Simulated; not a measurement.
# Run report: BiS$_{2}$, single-point calculation

The run: single-point calculation of BiS$_{2}$ (I-42d, 6 atoms in the cell). Method and program: DFT, r2SCAN+rVV10, plane waves, PAW, no spin polarisation.

The structure was built on a prototype by a generator. The geometry comes from this level: r2scan-rvv10.

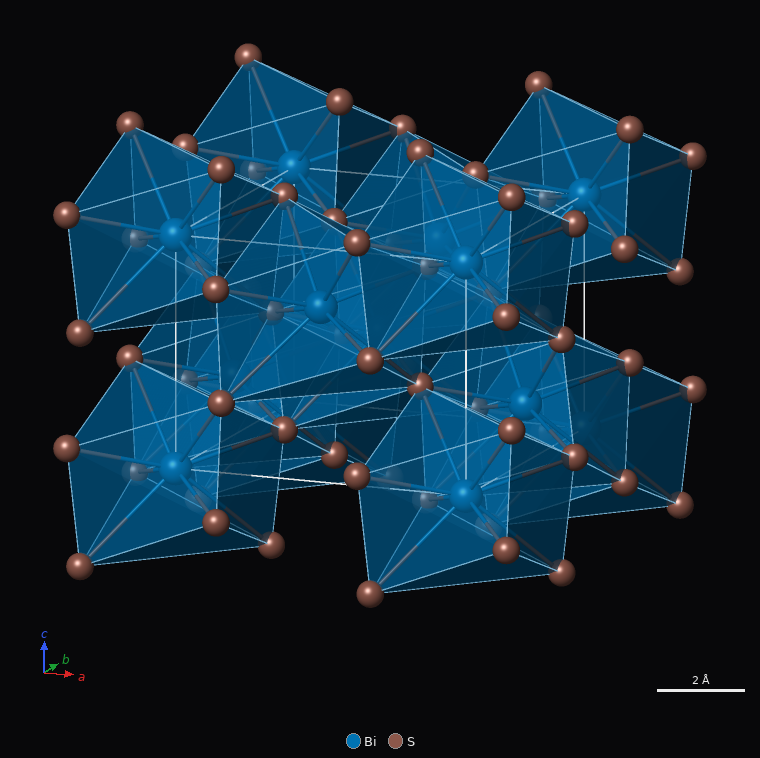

*The structure as given in the input (polyhedral view of the cell 2 times as large as that of the calculation, set on its symmetry axes, seen slightly off an axis; polyhedra are completed across the faces of the cell).*

**Input file**
```yaml
crystal:
  lattice:
    - [-3.6062131617, 3.6062131617, 2.7608910118]
    - [3.6062131617, -3.6062131617, 2.7608910118]
    - [3.6062131617, 3.6062131617, -2.7608910118]
  atoms:
    - { symbol: Bi, position: [0.0, 0.0, 0.0] }
    - { symbol: Bi, position: [0.75, 0.25, 0.5] }
    - { symbol: S, position: [0.375, 0.3973321129, 0.5223321129] }
    - { symbol: S, position: [1.1473321129, 0.625, 1.0223321129] }
    - { symbol: S, position: [0.6026678871, 0.125, -0.0223321129] }
    - { symbol: S, position: [0.875, -0.1473321129, 0.4776678871] }
kpoints:
  mp_grid: { grid: [6, 6, 6] }
  band_path:
    path:
      - [0.0, 0.0, 0.0]
      - [0.0, 0.0, 0.5]
      - [-0.5, 0.5, 0.5]
      - [0.396533103, 0.396533103, -0.396533103]
      - [-0.396533103, 0.603466897, 0.396533103]
      - [0.25, 0.25, 0.25]
      - [0.0, 0.5, 0.0]
    npoints: 1
hamiltonian:
  xc: r2scan
  dispersion: rvv10
scf:
  occupations: { method: fermi_dirac, width: 0.03 }
  n_extra_bands: 5
output:
  forces: true
  stress: true
  eigenvalues: true
  write_density: true
  write_potential: true
  elf: true
  volumetric_format: npy
```

Run as:
```bash
dft run input.yaml --threads 2 --pin off --max-ram 2211MiB --backend cpu --events-out ev --progress --plain --runs-dir out
```

**The program's output**
```
scf.n_extra_bands = 5 over 27 filled bands (N_el = 54.0): the run solves 32 bands
Engine: dft, x86_64-unknown-linux-gnu
Pseudopotentials: kind: paw
Pseudopotential: Bi, paw, valence charge 15, recommended cutoff 500 eV (meta_gga), Bi.paw
Pseudopotential: S, paw, valence charge 6, recommended cutoff 500 eV (meta_gga), S.paw
Functional definition: r2SCAN+rVV10
  parameter k0 = 0.174
  parameter k1 = 0.065
  parameter a1 = 4.9479
  exchange = r2scan_x(k0 = k0, k1 = k1, a1 = a1)
  correlation = r2scan_c + rvv10(11.95, 0.0093)
Crystal: 6 atoms, lattice volume = 143.619 Å³
Basis set: ecut = 500 eV, 3671 PW (Γ), exchange–correlation on 192×192×192 points (64 copies of the dense FFT grid, shifted against one another)
Bands: 32, of which v1, the nominal top of the filled ones, is band 27 counted from 1 (26 counted from 0)
Symmetry: 8 space group operations
Space group: I-42d (ITA 122), of the structure as read, at distance tolerance 5.2e-5 Å
k-points: 30 of 216 (time reversal used)
Non-local potential: Bi, projectors of the file, l = 0: 2, l = 1: 2, l = 2: 2, l = 3: 2
Non-local potential: S, projectors of the file, l = 0: 2, l = 1: 2, l = 2: 2
PAW form: soft (Blöchl's): semilocal exchange-correlation on the pseudo side does not see the compensation charge
rVV10 density: all electrons in the spheres
PAW frozen core: Bi, regenerated for the run's functional (the file was generated under x = pbe(κ = 0.804, μ = 0.2195149727645171), c = pbe(β = 0.06672455060314922))
PAW frozen core: S, regenerated for the run's functional (the file was generated under x = pbe(κ = 0.804, μ = 0.2195149727645171), c = pbe(β = 0.06672455060314922))
PAW one-centre angular grid: Bi, 590 points (default); XC on 160 Gauss nodes
PAW one-centre angular grid: S, 302 points (default); XC on 160 Gauss nodes
Initial density: superposition of atomic densities (neutral atoms: chi_scale 0, normalization atom), corrected by the library's trained network
Initial wavefunctions: pseudopotential atomic-orbital guess
Functional: x = r2scan, c = r2scan + rvv10(b = 11.95, C = 0.0093); τ floored in thin density (d = 2e-4 eV/Å³)
SCF iter   1: F=—  HF=-28436.405522 eV  |F-HF|=—  |Δ(HF+E_count)|=         —  Δρ=6.49e-3  dr2=7.83e-2  dr2_τ=1.85e-2  ethr=1.77e-3  ⟨swp⟩=7.3  Hψ=4459  notcnv=0
preconditioner: auto → Resta (q_TF=auto, 2.318 Å⁻¹)  ε∞=5.5  [insulator: Δε(μ)=0.373 eV  Ē_g=8.485 eV  σ=0.030 eV  W_gap=1.00  n_scr=34 (ndim 8)  ℏωp=18.1 eV  f_vac=0.009  D(μ)=0.00/eV (n_scr^D=0)  ε∞_Penn≈5.5]
SCF iter   2: F=—  HF=-28436.433348 eV  |F-HF|=—  |Δ(HF+E_count)|=   2.78e-2  Δρ=3.87e-3  dr2=2.89e-2  dr2_τ=2.85e-4  ethr=1.45e-4  ⟨swp⟩=2.7  Hψ=1796  notcnv=0  defer=14
SCF iter   3: F=—  HF=-28436.427461 eV  |F-HF|=—  |Δ(HF+E_count)|=   5.89e-3  Δρ=6.27e-4  dr2=6.12e-4  dr2_τ=2.30e-5  ethr=5.35e-5  ⟨swp⟩=2.1  Hψ=1535  notcnv=0  defer=14
SCF iter   4: F=—  HF=-28436.427695 eV  |F-HF|=—  |Δ(HF+E_count)|=   2.34e-4  Δρ=1.90e-4  dr2=8.36e-5  dr2_τ=7.87e-6  ethr=1.13e-6  ⟨swp⟩=2.0  Hψ=1433  notcnv=0  defer=14
SCF iter   5: F=—  HF=-28436.427702 eV  |F-HF|=—  |Δ(HF+E_count)|=   6.78e-6  Δρ=7.93e-5  dr2=1.19e-5  dr2_τ=3.90e-7  ethr=1.55e-7  ⟨swp⟩=2.0  Hψ=1324  notcnv=0  defer=14
SCF iter   6: F=—  HF=-28436.427706 eV  |F-HF|=—  |Δ(HF+E_count)|=   4.54e-6  Δρ=1.89e-5  dr2=8.60e-7  dr2_τ=1.04e-8  ethr=2.20e-8  ⟨swp⟩=2.0  Hψ=1413  notcnv=0  defer=14
SCF iter   7: F=-28436.427706 eV  HF=-28436.427706 eV  |F-HF|=2.47e-10  |Δ(HF+E_count)|=   2.83e-7  Δρ=3.49e-6  dr2=2.77e-8  dr2_τ=8.12e-10  ethr=1.85e-10  ⟨swp⟩=13.0  Hψ=8706  notcnv=0
SCF 1 converged in 7 iterations: F = -28436.427706 eV  dr2 = 2.77e-8
  greatest PAW one-centre occupation: 0.989 electrons in one spin orbital (limit 2), on the Bi atom at site 1 (counted from 0), in its partial waves of l = 2
NSCF: frozen V_eff on 7 k-points
SCF converged after 7 iterations
Free energy (F): -28436.427706 eV
Harris-Foulkes:  -28436.427706 eV  (|F-HF|=2.47e-10)
Internal energy: -28436.427513 eV  (E = F + TS)
E sigma→0 (E₀):  -28436.427610 eV
Entropy (-TS):   -0.000193 eV (-0.032 meV/atom)
Fermi energy:    8.568696 eV
--- Per-component energies (eV) ---
  E_band       = -259.681557
  E_kinetic    = 1020.200120
  E_local      = -3701.198161  (includes V_loc(G=0)·N_el)
  E_nonlocal   = 1242.434557
  E_hartree    = 1219.172275
  E_xc         = -638.538382
  E_vxc        = -687.977669  (∫ρ·V_xc dr)
  E_paw        = -23813.756820  (= ΣΔE_a)
  E_vpaw       = -610.605810  (= ΣTr[D̂ρ^β])
  E_aug_tail   = -0.000303  (compensation charges beyond the density's cutoff)
  E_vtau       = 39.119052  (kinetic-family band-sum trace: ∫τ·v_τ [+ j·A + Jᵃ·Aᵃ] dr)
  E_ewald      = -3766.052826
  E_core_change = 1.312027  (= ΣΔE_core)
  E_smearing   = -0.000193  (= −TS)
  E_closure    = -0.000000  (closes the sum)
  Σ components = -28436.427706   (vs F -28436.427706, Δ=0.00e0)
--- Forces (eV/Å), atoms counted from 1 ---
  atom   1  Bi    -0.00000000    -0.00000000     0.00000000
  atom   2  Bi    -0.00000000     0.00000000    -0.00000000
  atom   3  S     -0.00069664     0.00000000     0.00000000
  atom   4  S      0.00000000    -0.00069664    -0.00000000
  atom   5  S      0.00000000     0.00069664     0.00000000
  atom   6  S      0.00069664     0.00000000     0.00000000
  max |Σ_I F_I| component: 3.82e-17 eV/Å
--- Stress (GPa, compression-positive) ---
        0.000325       0.000000       0.000000
        0.000000       0.000325      -0.000000
        0.000000      -0.000000       0.007939
  P = ⅓ Tr σ = 0.0029 GPa (0.029 kbar)
--- Band table (eV; the first three rows and the last of 30) ---
  k-point 0: bands = ["-16.1801", "-16.1780", "-16.1708", "-16.1582", "-16.1582", "-16.1462", "-16.1462", "-16.1424", "-16.1168", "-16.0827", "-7.4943", "-5.1753", "-3.6222", "-3.6222", "-2.7118", "-0.9576", "1.6618", "1.6618", "3.0448", "3.0448", "4.6383", "4.6576", "5.1539", "5.1539", "6.5395", "6.7745", "10.1420", "10.5479", "10.5676", "11.1775", "13.0633", "13.0633"]
  k-point 1: bands = ["-16.1794", "-16.1769", "-16.1736", "-16.1580", "-16.1552", "-16.1513", "-16.1460", "-16.1319", "-16.1197", "-16.0853", "-7.3693", "-5.3211", "-3.7482", "-3.6672", "-2.7251", "-1.2117", "1.7893", "2.1433", "3.0715", "3.2058", "4.7470", "4.9038", "5.0593", "5.0798", "6.6494", "7.1082", "10.0998", "10.2001", "10.2093", "10.8384", "12.4551", "12.7355"]
  k-point 2: bands = ["-16.1818", "-16.1802", "-16.1643", "-16.1583", "-16.1580", "-16.1469", "-16.1452", "-16.1276", "-16.1178", "-16.0928", "-7.0045", "-5.7975", "-3.8878", "-3.7707", "-2.6081", "-1.7518", "2.0726", "2.4860", "3.4923", "3.9629", "4.3184", "5.2434", "5.4509", "5.4607", "6.7868", "7.2786", "9.3439", "9.4608", "10.2346", "10.6307", "10.9940", "11.7737"]
  k-point 29: bands = ["-16.1766", "-16.1766", "-16.1563", "-16.1563", "-16.1440", "-16.1440", "-16.1426", "-16.1426", "-16.1115", "-16.1115", "-5.9748", "-5.9748", "-4.5869", "-4.5869", "-2.7917", "-2.7917", "3.0139", "3.0139", "5.5430", "5.5430", "5.6050", "5.6050", "6.2441", "6.2441", "6.5612", "6.5612", "9.1006", "9.1006", "9.4779", "9.4779", "10.0560", "10.0560"]
```

**File bands.tsv**
```
# k_distance	band_0	band_1	band_2	band_3	band_4	band_5	band_6	band_7	band_8	band_9	band_10	band_11	band_12	band_13	band_14	band_15	band_16	band_17	band_18	band_19	band_20	band_21	band_22	band_23	band_24	band_25	band_26	band_27	band_28	band_29	band_30	band_31
# fermi_ev = 8.568696
# lock_threshold_ev = 1e-6
# [0, 0, 0] at k_distance = 0.000000
# [0, 0, 0.5] at k_distance = 0.616004
# [-0.5, 0.5, 0.5] at k_distance = 1.232008
# [0.396533103, 0.396533103, -0.396533103] at k_distance = 2.486316
# [-0.396533103, 0.603466897, 0.396533103] at k_distance = 3.583471
# [0.25, 0.25, 0.25] at k_distance = 4.283948
# [0, 0.5, 0] at k_distance = 4.719529
# levels_relative_to = fermi_ev
# free_energy_ev = -28436.427706
# largest_residual_norms_ev = 3.603e-4 3.798e-4 3.502e-4 3.561e-4 3.345e-4 4.020e-4 3.500e-4 3.669e-4 3.455e-4 3.831e-4 1.323e-3 1.410e-3 1.453e-3 1.581e-3 1.911e-3 1.876e-3 1.426e-3 1.579e-3 1.173e-3 1.440e-3 3.181e-3 1.520e-3 1.294e-3 1.767e-3 1.695e-3 2.928e-3 2.673e-3 2.921e-3 2.018e-3 2.188e-3 1.184e-3 1.277e-3
0.000000	-24.748822	-24.746647	-24.739452	-24.726849	-24.726849	-24.714940	-24.714940	-24.711060	-24.685483	-24.651403	-16.062947	-13.744028	-12.190864	-12.190864	-11.280545	-9.526247	-6.906922	-6.906922	-5.523913	-5.523913	-3.930363	-3.911125	-3.414775	-3.414775	-2.029233	-1.794244	1.573350	1.979210	1.998944	2.608829	4.494575	4.494575
0.616004	-24.751195	-24.751195	-24.727497	-24.727497	-24.721330	-24.721330	-24.705993	-24.705993	-24.672828	-24.672828	-15.009980	-15.009980	-12.437584	-12.437584	-10.838961	-10.838961	-6.225494	-6.225494	-4.755366	-4.755366	-3.208008	-3.208008	-2.841016	-2.841016	-2.020079	-2.020079	1.040795	1.040795	1.511596	1.511596	2.060860	2.060860
1.232008	-24.745295	-24.745295	-24.725039	-24.725039	-24.712675	-24.712675	-24.711333	-24.711333	-24.680240	-24.680240	-14.543539	-14.543539	-13.155628	-13.155628	-11.360367	-11.360367	-5.554785	-5.554785	-3.025688	-3.025688	-2.963692	-2.963692	-2.324633	-2.324633	-2.007471	-2.007471	0.531871	0.531871	0.909229	0.909229	1.487258	1.487259
2.486316	-24.745884	-24.744152	-24.724922	-24.724922	-24.721214	-24.713425	-24.713425	-24.702443	-24.689433	-24.671093	-14.376108	-14.376108	-13.965563	-12.605856	-11.791336	-11.007411	-5.251535	-4.645089	-3.991305	-3.991305	-2.809008	-2.587325	-2.587325	-2.327855	-2.218360	-1.972304	0.697158	0.697158	0.735857	1.208689	1.283063	1.283063
3.583471	-24.745884	-24.744152	-24.724922	-24.724922	-24.721214	-24.713425	-24.713425	-24.702443	-24.689433	-24.671093	-14.376108	-14.376108	-13.965563	-12.605856	-11.791336	-11.007411	-5.251535	-4.645089	-3.991305	-3.991305	-2.809008	-2.587325	-2.587325	-2.327855	-2.218360	-1.972304	0.697158	0.697158	0.735857	1.208689	1.283063	1.283063
4.283948	-24.750087	-24.750087	-24.732772	-24.732772	-24.712743	-24.712743	-24.710835	-24.710835	-24.672377	-24.672377	-14.451125	-14.451125	-13.568055	-13.568055	-10.570415	-10.570415	-4.594438	-4.594438	-4.564840	-4.564840	-4.102887	-4.102887	-2.309875	-2.309875	-2.253525	-2.253525	-1.011136	-1.011136	1.356859	1.356859	3.181911	3.181911
4.719529	-24.749130	-24.746152	-24.733701	-24.725650	-24.724021	-24.718538	-24.711489	-24.698187	-24.687935	-24.662896	-14.898806	-14.152188	-13.414058	-13.212852	-11.384317	-10.208819	-5.813466	-5.019838	-4.742560	-3.743118	-2.889173	-2.573850	-2.458067	-2.310195	-2.034454	-1.929567	-1.892320	-1.294439	0.124825	0.452756	3.173734	3.344740
```

**File rho_z.tsv**
```
# z_ang	rho[e/angstrom^3]
# format = dft-planar-average/11
# lattice	-3.606213162	3.606213162	2.760891012
# lattice	3.606213162	-3.606213162	2.760891012
# lattice	3.606213162	3.606213162	-2.760891012
# sites	6
# site	83	0.000000000	0.000000000	0.000000000
# site	83	-0.000000000	3.606213162	1.380445506
# site	16	1.964175300	1.803106581	0.690222753
# site	16	1.803106581	5.570388461	2.070668259
# site	16	-1.803106581	1.642037862	2.070668259
# site	16	-1.964175300	5.409319743	0.690222753
0.000000	6.702757e-1
0.120819	6.595524e-1
0.241638	6.279150e-1
0.362457	5.770051e-1
0.483276	5.096722e-1
0.604095	4.312238e-1
0.724914	3.503040e-1
0.845734	2.770017e-1
0.966553	2.190468e-1
1.087372	1.777543e-1
1.208191	1.498385e-1
1.329010	1.334308e-1
1.449829	1.281077e-1
1.570648	1.334308e-1
1.691467	1.498385e-1
1.812286	1.777543e-1
1.933105	2.190468e-1
2.053924	2.770017e-1
2.174743	3.503040e-1
2.295563	4.312238e-1
2.416382	5.096722e-1
2.537201	5.770051e-1
2.658020	6.279150e-1
2.778839	6.595524e-1
2.899658	6.702757e-1
3.020477	6.595524e-1
3.141296	6.279150e-1
3.262115	5.770051e-1
3.382934	5.096722e-1
3.503753	4.312238e-1
3.624572	3.503040e-1
3.745392	2.770017e-1
3.866211	2.190468e-1
3.987030	1.777543e-1
4.107849	1.498385e-1
4.228668	1.334308e-1
4.349487	1.281077e-1
4.470306	1.334308e-1
4.591125	1.498385e-1
4.711944	1.777543e-1
4.832763	2.190468e-1
4.953582	2.770017e-1
5.074401	3.503040e-1
5.195221	4.312238e-1
5.316040	5.096722e-1
5.436859	5.770051e-1
5.557678	6.279150e-1
5.678497	6.595524e-1
```

**File v_z.tsv**
```
# z_ang	v_es[eV]	v_tot[eV]
# format = dft-planar-average/11
# xc	r2scan
# density_cutoff_ev	2500
# datasets	Bi=:simpson_from_first_knot:soft:shift=0	S=:simpson_from_first_knot:soft:shift=0
# lattice	-3.606213162	3.606213162	2.760891012
# lattice	3.606213162	-3.606213162	2.760891012
# lattice	3.606213162	3.606213162	-2.760891012
# sites	6
# site	83	0.000000000	0.000000000	0.000000000
# site	83	-0.000000000	3.606213162	1.380445506
# site	16	1.964175300	1.803106581	0.690222753
# site	16	1.803106581	5.570388461	2.070668259
# site	16	-1.803106581	1.642037862	2.070668259
# site	16	-1.964175300	5.409319743	0.690222753
0.000000	-3.362324e0	-1.603350e1
0.120819	-3.143374e0	-1.573323e1
0.241638	-2.471036e0	-1.485702e1
0.362457	-1.320596e0	-1.338962e1
0.483276	2.869175e-1	-1.134182e1
0.604095	2.236118e0	-8.881625e0
0.724914	4.305066e0	-6.210246e0
0.845734	6.224486e0	-3.616966e0
0.966553	7.782736e0	-1.433364e0
1.087372	8.911740e0	2.281848e-1
1.208191	9.647543e0	1.353929e0
1.329010	1.005543e1	1.995622e0
1.449829	1.018762e1	2.215430e0
1.570648	1.005543e1	1.995622e0
1.691467	9.647543e0	1.353929e0
1.812286	8.911740e0	2.281848e-1
1.933105	7.782736e0	-1.433364e0
2.053924	6.224486e0	-3.616966e0
2.174743	4.305066e0	-6.210246e0
2.295563	2.236118e0	-8.881625e0
2.416382	2.869175e-1	-1.134182e1
2.537201	-1.320596e0	-1.338962e1
2.658020	-2.471036e0	-1.485702e1
2.778839	-3.143374e0	-1.573323e1
2.899658	-3.362324e0	-1.603350e1
3.020477	-3.143374e0	-1.573323e1
3.141296	-2.471036e0	-1.485702e1
3.262115	-1.320596e0	-1.338962e1
3.382934	2.869175e-1	-1.134182e1
3.503753	2.236118e0	-8.881625e0
3.624572	4.305066e0	-6.210246e0
3.745392	6.224486e0	-3.616966e0
3.866211	7.782736e0	-1.433364e0
3.987030	8.911740e0	2.281848e-1
4.107849	9.647543e0	1.353929e0
4.228668	1.005543e1	1.995622e0
4.349487	1.018762e1	2.215430e0
4.470306	1.005543e1	1.995622e0
4.591125	9.647543e0	1.353929e0
4.711944	8.911740e0	2.281848e-1
4.832763	7.782736e0	-1.433364e0
4.953582	6.224486e0	-3.616966e0
5.074401	4.305066e0	-6.210246e0
5.195221	2.236118e0	-8.881625e0
5.316040	2.869175e-1	-1.134182e1
5.436859	-1.320596e0	-1.338962e1
5.557678	-2.471036e0	-1.485702e1
5.678497	-3.143374e0	-1.573323e1
```

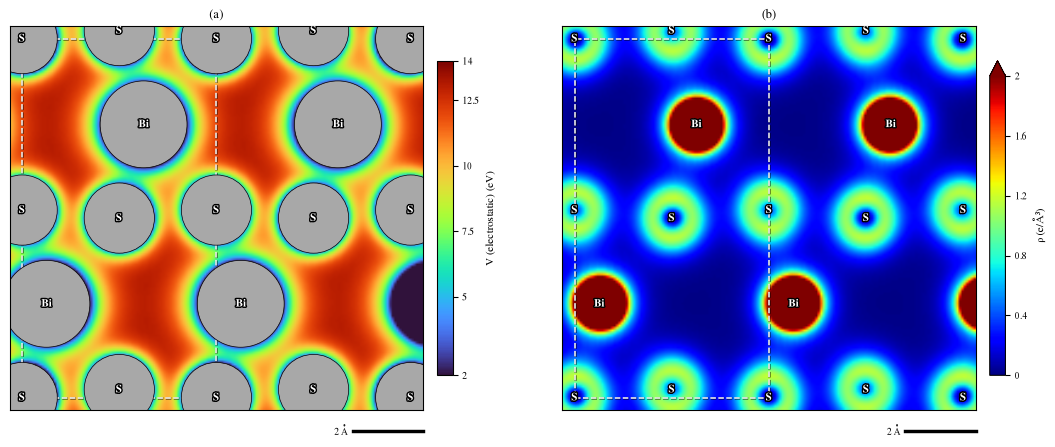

*(a) electrostatic potential (local pseudopotential plus Hartree) felt by an electron; (b) valence pseudo-density on the (110) plane of the conventional cell. Grey discs, where drawn, cover atomic cores.*

Atoms in the plane: Bi and S. Bi–S (2.75 Å): the density is about 0.35 e/Å³ at the midpoint. Away from the nuclei the density in this plane falls to 0.01 e/Å³ at its lowest. Outside the cores the potential energy rises away from the atoms and is highest about 2.1 Å from the nearest atoms; outside the discs it spans about 11 eV, and its zero is arbitrary. Core electrons are frozen (PAW), so the fields are smoothed inside the atomic spheres.

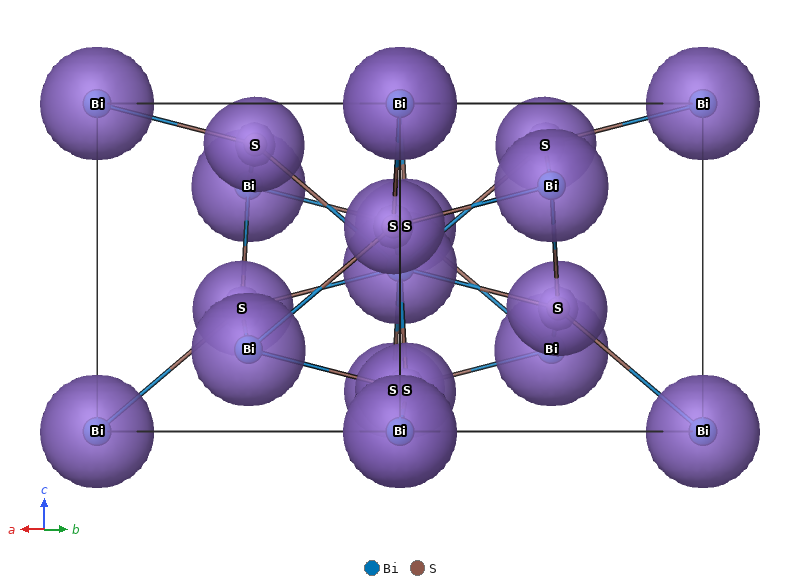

*Isosurface of the valence pseudo-density at 0.8 e/Å³ (purple), seen along [110]. Sticks mark near contacts. The outline is the cell set on symmetry axes.*

At this value the density breaks into separate islands; it holds about 50 % of the electrons treated as valence (semicore included). It is pinched off along the Bi–S (2.75 Å) contacts. On the grid the lowest density along these lines, outside the cores, is 0.35 e/Å³ (Bi–S, 2.75 Å).

**Key numbers**

| quantity | value |
| --- | --- |
| outcome | converged |
| space group (tolerance 0.01 Å) | I-42d (122) |
| electrons treated | 54 |
| free energy | −28436.4277 eV |
| Fermi energy | 8.569 eV |
| band gap | none (metallic) |
| pressure | 0.00 GPa |
| largest force (length of the vector) | 0.001 eV/Å |
| hardware | 2 threads of Intel Xeon @ 2.70GHz, 189 GiB of memory available, shared host |
| wall time | 26 s (CPU time 50 s) |
| peak memory | 0.9 GiB |

**Remarks**

Spin–orbit coupling is left out, which matters for Bi.
